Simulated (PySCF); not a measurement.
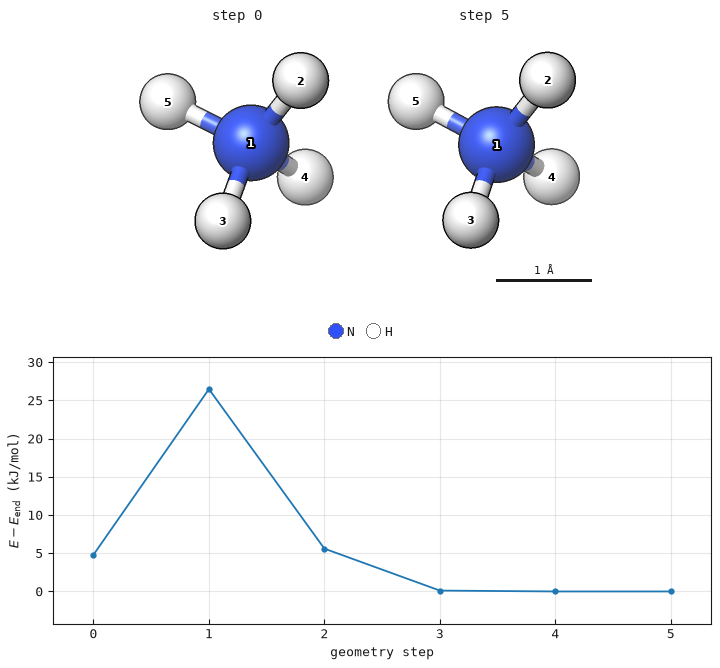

First and last geometry of a relaxation of NH4 (charge +1), with the history of the run. A ball-and-stick model, seen face on.

The start comes from GFN2-xTB. Its atoms were then displaced at random by about 0.01 Å.

Level of theory: PBE0-D3(BJ)/def2-SVP geometry optimisation, gas phase in PySCF. 

What do the curves and the structures tell?

It converged. N1 moves most after the best rigid fit: 0.025 Å. Largest moves by element: N 0.025 Å, H 0.018 Å. Near-neighbour distances that change, for instance: N1–H2 0.996 → 1.030 Å, N1–H3 1.049 → 1.030 Å, N1–H4 1.022 → 1.030 Å. Bond angles that change, for instance: H3–N1–H5 106.3° → 109.5°, H3–N1–H4 107.3° → 109.5°. The energy falls by 4.80 kJ/mol in 5 geometry steps. Cost: 1.5 s on 1 thread of Arm Neoverse V2, with other jobs on the host.
